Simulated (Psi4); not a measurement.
## Field calculation, with input and output: AlHSF2

- system: AlHSF2, SMILES [F][Al]([F])[SH]
- method: B97-D/6-31+G*, RKS, in an applied electric field (Psi4 1.11)

The geometry comes from this level: PBE0-D4/def2-TZVP.

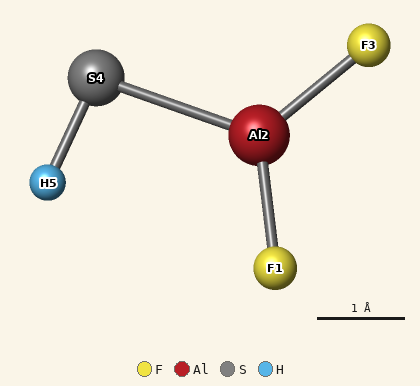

The input geometry (ball-and-stick view, seen at a tilt; atoms are numbered from 1 in the order of the input). Sticks mark near contacts. Bond lengths as drawn: Al–F 1.64 Å, Al–S 2.15 Å and H–S 1.35 Å.

### Input (input.inp)
```
memory 1600 MB

molecule system {
  0 1
  F      0.892200     0.387900     1.495500
  Al     0.340300    -0.464700     0.211000
  F      0.820600    -2.015600     0.014600
  S     -1.003400     0.425700    -1.216000
  H     -0.999700     1.593000    -0.546400
  units angstrom
  symmetry c1
  no_reorient
  no_com
}

set {
  basis 6-31+G*
  reference rks
  scf_type df
  perturb_h true
  perturb_with dipole
  perturb_dipole [0.0, -0.005, 0.0]
  scf_initial_accelerator ediis
}

energy("b97-d")
```

Command:
```bash
psi4 -i input.inp -o input.out -n 1
```

### What the program printed
```
Psi4 1.11 release

   => Loading Basis Set <=

    Name: 6-31+G*
    Role: ORBITAL
    Keyword: BASIS

   => B97-D: Empirical Dispersion <=

        s6 =       1.250000
    alpha6 =      20.000000
       sr6 =       1.100000

         ---------------------------------------------------------
                                   SCF
                              RKS Reference
                        1 Threads,   1525 MiB Core
         ---------------------------------------------------------

  ==> Geometry <==

    Molecular point group: c1
    Full point group: C1

    Geometry (in Angstrom), charge = 0, multiplicity = 1:

       Center              X                  Y                   Z               Mass
    ------------   -----------------  -----------------  -----------------  -----------------
         F            0.892200000000     0.387900000000     1.495500000000    18.998403162730
         AL           0.340300000000    -0.464700000000     0.211000000000    26.981538530000
         F            0.820600000000    -2.015600000000     0.014600000000    18.998403162730
         S           -1.003400000000     0.425700000000    -1.216000000000    31.972071174400
         H           -0.999700000000     1.593000000000    -0.546400000000     1.007825032230

  Running in c1 symmetry.

  Rotational constants: A =      0.19972  B =      0.10196  C =      0.06750 [cm^-1]
  Rotational constants: A =   5987.60270  B =   3056.77068  C =   2023.73438 [MHz]
  Nuclear repulsion =  200.012946181654456

  Charge       = 0
  Multiplicity = 1
  Electrons    = 48
  Nalpha       = 24
  Nbeta        = 24

  ==> Algorithm <==

  SCF Algorithm Type is DF.
  DIIS enabled.
  MOM disabled.
  Fractional occupation disabled.
  Guess Type is SAD.
  Energy threshold   = 1.00e-06
  Density threshold  = 1.00e-06
  Integral threshold = 1.00e-12

  ==> Primary Basis <==

  Basis Set: 6-31+G*
    Blend: 6-31+G*
    Number of shells: 38
    Number of basis functions: 86
    Number of Cartesian functions: 86
    Spherical Harmonics?: false
    Max angular momentum: 2

  ==> DFT Potential <==

   => LibXC <=

    Version 7.1.2

   => Composite Functional: B97-D <=

    B97-D GGA Exchange-Correlation Functional

    Deriv               =              1
    GGA                 =           TRUE
    Meta                =          FALSE

    Exchange Hybrid     =          FALSE
    MP2 Hybrid          =          FALSE

   => Exchange-Correlation Functionals <=

    1.0000       Becke 97-D

   => LibXC Density Thresholds  <==

    XC_GGA_XC_B97_D:  1.00E-14

   => Molecular Quadrature <=

    Radial Scheme          =       TREUTLER
    Pruning Scheme         =           NONE
    Nuclear Scheme         =       TREUTLER

    Blocking Scheme        =         OCTREE
    BS radius alpha        =              1
    Pruning alpha          =              1
    Radial Points          =             75
    Spherical Points       =            302
    Total Points           =         109841
    Total Blocks           =            887
    Max Points             =            255
    Max Functions          =             84
    Weights Tolerance      =       1.00E-15

   => Loading Basis Set <=

    Name: (6-31+G* AUX)
    Role: JKFIT
    Keyword: DF_BASIS_SCF

  ==> Integral Setup <==

  DFHelper Memory: AOs need 0.032 GiB; user supplied 0.893 GiB.
  SCF_SUBTYPE=INCORE selected. In-core MEM_DF algorithm will be used.
  Using in-core AOs.

  ==> MemDFJK: Density-Fitted J/K Matrices <==

    J tasked:                   Yes
    K tasked:                    No
    wK tasked:                   No
    Memory [MiB]:               914
    Algorithm:                 Core
    Schwarz Cutoff:           1E-12
    Mask sparsity (%):       1.6766
    Fitting Condition:        1E-10

   => Auxiliary Basis Set <=

  Basis Set: (6-31+G* AUX)
    Blend: HEAVY-AUG-CC-PVDZ-JKFIT
    Number of shells: 145
    Number of basis functions: 527
    Number of Cartesian functions: 527
    Spherical Harmonics?: false
    Max angular momentum: 3

  Cached 100.0% of DFT collocation blocks in 0.225 [GiB].

  Perturbing V by -0.005000 mu(y).
  Minimum eigenvalue in the overlap matrix is 1.6708404055E-03.
  Reciprocal condition number of the overlap matrix is 2.0788303096E-04.
    Using symmetric orthogonalization.

  ==> Pre-Iterations <==

  SCF Guess: Superposition of Atomic Densities via on-the-fly atomic UHF (no occupation information).

   -------------------------
    Irrep   Nso     Nmo
   -------------------------
     A         86      86
   -------------------------
    Total      86      86
   -------------------------

  ==> Iterations <==

                           Total Energy        Delta E     RMS |[F,P]|

   @DF-RKS iter SAD:  -840.39441190159903   -8.40394e+02   0.00000e+00
   @DF-RKS iter   1:  -840.71743663650182   -3.23025e-01   9.65520e-03 DIIS/EDIIS
   @DF-RKS iter   2:  -839.92582240474337    7.91614e-01   2.02265e-02 DIIS/EDIIS
   @DF-RKS iter   3:  -840.96399731715326   -1.03817e+00   1.98051e-03 DIIS/EDIIS
   @DF-RKS iter   4:  -840.97951690353909   -1.55196e-02   8.01086e-04 DIIS/EDIIS
   @DF-RKS iter   5:  -840.98233844284584   -2.82154e-03   2.40570e-04 DIIS/EDIIS
   @DF-RKS iter   6:  -840.98261013489093   -2.71692e-04   5.90843e-05 DIIS
   @DF-RKS iter   7:  -840.98261887685965   -8.74197e-06   3.09337e-05 DIIS
   @DF-RKS iter   8:  -840.98262108158701   -2.20473e-06   7.49632e-06 DIIS
   @DF-RKS iter   9:  -840.98262129120928   -2.09622e-07   1.42576e-06 DIIS
   @DF-RKS iter  10:  -840.98262130091052   -9.70124e-09   1.28660e-07 DIIS
  Energy and wave function converged.

  ==> Post-Iterations <==

   Electrons on quadrature grid:
      Ntotal   =   48.0000263076 ; deviation = 2.631e-05

    Orbital Energies [Eh]
    ---------------------

    Doubly Occupied:

       1A    -88.070748     2A    -55.462768     3A    -24.278135
       4A    -24.267332     5A     -7.745230     6A     -5.778497
       7A     -5.774441     8A     -5.770053     9A     -4.043249
      10A     -2.653098    11A     -2.647573    12A     -2.646758
      13A     -1.089256    14A     -1.075255    15A     -0.684372
      16A     -0.448795    17A     -0.412918    18A     -0.399290
      19A     -0.390415    20A     -0.383483    21A     -0.372439
      22A     -0.364042    23A     -0.311946    24A     -0.258182

    Virtual:

      25A     -0.077941    26A     -0.042105    27A     -0.023970
      28A      0.005872    29A      0.021003    30A      0.034406
      31A      0.044128    32A      0.058682    33A      0.070172
      34A      0.077968    35A      0.088923    36A      0.122626
      37A      0.126955    38A      0.199493    39A      0.211787
      40A      0.227071    41A      0.248130    42A      0.263757
      43A      0.267232    44A      0.280732    45A      0.297266
      46A      0.312646    47A      0.332746    48A      0.402859
      49A      0.422870    50A      0.439825    51A      0.450746
      52A      0.475857    53A      0.487890    54A      0.496845
      55A      0.554468    56A      0.636007    57A      0.690754
      58A      0.709946    59A      0.739524    60A      0.761619
      61A      0.806251    62A      0.890967    63A      1.073816
      64A      1.143263    65A      1.423609    66A      1.435162
      67A      1.481704    68A      1.517727    69A      1.536375
      70A      1.568783    71A      1.735648    72A      1.741390
      73A      1.752960    74A      1.757227    75A      1.826895
      76A      1.904159    77A      1.915251    78A      1.952020
      79A      2.017738    80A      2.054969    81A      2.154221
      82A      2.537118    83A      2.620738    84A      3.809505
      85A      5.399015    86A      5.547545

    Final Occupation by Irrep:
              A
    DOCC [    24 ]
    NA   [    24 ]
    NB   [    24 ]

  @DF-RKS Final Energy:  -840.98262130091052

   => Energetics <=

    Nuclear Repulsion Energy =            200.0129461816544563
    One-Electron Energy =               -1565.6195594891278233
    Two-Electron Energy =                 590.3153224127258909
    DFT Exchange-Correlation Energy =     -65.6883117119931939
    Empirical Dispersion Energy =          -0.0030186941700032
    VV10 Nonlocal Energy =                  0.0000000000000000
    Total Energy =                       -840.9826213009105231

Computation Completed

Properties will be evaluated at   0.000000,   0.000000,   0.000000 [a0]

Properties computed using the SCF density matrix

 Multipole Moments:

 ------------------------------------------------------------------------------------
     Multipole            Electronic (a.u.)      Nuclear  (a.u.)        Total (a.u.)
 ------------------------------------------------------------------------------------

 L = 1.  Multiply by 2.5417464519 to convert [e a0] to [Debye]
 Dipole X            :         -5.5058862            5.2628873           -0.2429989
 Dipole Y            :         23.8872328          -23.2175531            0.6696796
 Dipole Z            :          6.8690272           -6.9324603           -0.0634331
 Magnitude           :                                                    0.7152224

 ------------------------------------------------------------------------------------

	total time  =          2 seconds =       0.03 minutes

    Psi4 run time: 0:00:02.81
```

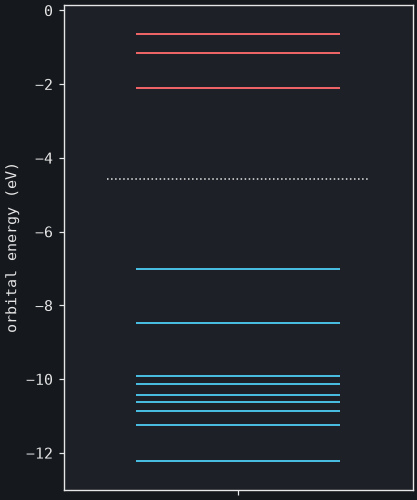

Orbital energies near the frontier; the dotted line parts filled from empty levels, and levels within 0.02 eV of each other stand side by side. Highest filled −7.03 eV, lowest empty −2.12 eV, 4.91 eV apart.

### Summary

| quantity | value |
| --- | --- |
| outcome | converged |
| total energy | −840.982621 hartree |
| dispersion energy | −0.003019 hartree |
| basis functions | 86 |
| HOMO | −7.03 eV |
| LUMO | −2.12 eV |
| dipole moment | 1.82 D |
| hardware | 1 thread of INTEL XEON PLATINUM @ 2.30GHz (Emerald Rapids), 24 GiB of memory available, shared host |
| wall time | 3.9 s |
| peak memory | 0.46 GiB |

### Notes

Settings chosen away from the usual ones: scf_initial_accelerator set to ediis.
